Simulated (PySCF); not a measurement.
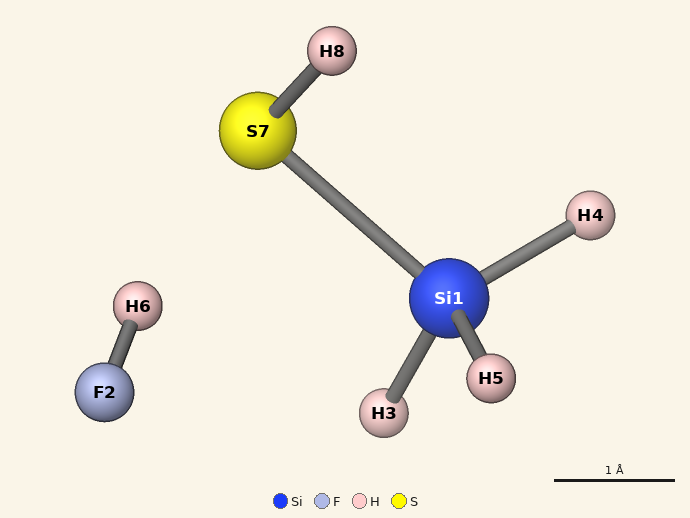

The atoms are numbered. The computed structure is the end point of a PBE0-D4/def2-TZVP optimisation. No frequency run is at hand to confirm it as a minimum.

List the bonds and their lengths.

```json
{"bond": "Si1–H3", "length (Å)": "1.480"}
{"bond": "Si1–H4", "length (Å)": "1.483"}
{"bond": "Si1–H5", "length (Å)": "1.481"}
{"bond": "Si1–S7", "length (Å)": "2.157"}
{"bond": "F2–H6", "length (Å)": "0.936"}
{"bond": "S7–H8", "length (Å)": "1.344"}
```

Time and hardware: the PBE0-D4/def2-TZVP run behind this (8 atoms in its input) took 5.5 min of wall time on 4 threads of Intel Xeon at 2.5 GHz. The host was shared, so the time is rough.
